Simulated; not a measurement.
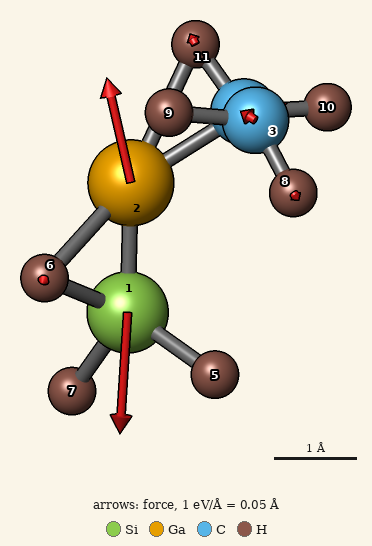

Starting geometry of C₂H₇GaSi (coarse preliminary run) with the computed forces as red arrows. The picture is a ball-and-stick view, seen from a free direction.

The start comes from a force field.

Computed with RKS PBE-D4/def2-SVP.

The input:
```yaml
crystal:
  periodic: [false, false, false]
  atoms:
    - {symbol: Si, position_ang: [-0.155400, 1.417600, -0.946300]}
    - {symbol: Ga, position_ang: [0.695900, 0.562900, 0.124700]}
    - {symbol: C, position_ang: [-0.412000, -1.399400, 1.045300]}
    - {symbol: C, position_ang: [0.823800, -1.077200, 0.093600]}
    - {symbol: H, position_ang: [-1.429700, 0.759700, -1.389000]}
    - {symbol: H, position_ang: [-0.342900, 1.930900, 0.432900]}
    - {symbol: H, position_ang: [0.047600, 2.625700, -1.828000]}
    - {symbol: H, position_ang: [-1.304400, -1.402700, 0.502400]}
    - {symbol: H, position_ang: [-0.421300, -0.606800, 1.892600]}
    - {symbol: H, position_ang: [0.879800, -1.929100, -0.590100]}
    - {symbol: H, position_ang: [1.683900, -0.938400, 0.682500]}
basis:
  gaussian: {orbitals: def2-SVP}
hamiltonian: {xc: pbe, dispersion: d4}
relax: {f_tol: 0.03, max_steps: 200}
```

Run as
```bash
dft run in.yaml --threads 4 --pin off --events-out ev --progress --plain --max-ram 10444MiB
```

What follows when this structure is relaxed?

Answer. It isn't relaxed: the largest force vector, on Si1, is 30.94 eV/Å. The final displacements have little in common with the starting forces (cosine between the two patterns 0.11). The atom that moves furthest after the best rigid fit is Ga2 (1.37 Å). By element the largest moves are Ga 1.37 Å, H 0.92 Å, C 0.70 Å, Si 0.49 Å. Some distances before and after: Ga2–H6 1.745 → 3.651 Å, Si1–Ga2 1.613 → 2.555 Å, Ga2–H11 1.882 → 2.707 Å, Si1–C3 3.459 → 2.842 Å. Bond angles that change, for instance: Ga2–Si1–H6 68.5° → 125.7°, Ga2–C4–H10 142.4° → 102.2°, Ga2–Si1–H7 137.8° → 106.3°. Among other motions, torsion angles change about Ga2–C4 by about 80°. The energy falls by 13.565 eV in 21 accepted moves (22 points after the start). The largest force component goes from 21 to 0.022 eV/Å. The line search rejected the trial step at point 21 of the run, counted from 0. The run took 33 s on 4 threads of Arm Neoverse V1, with other jobs on the host.
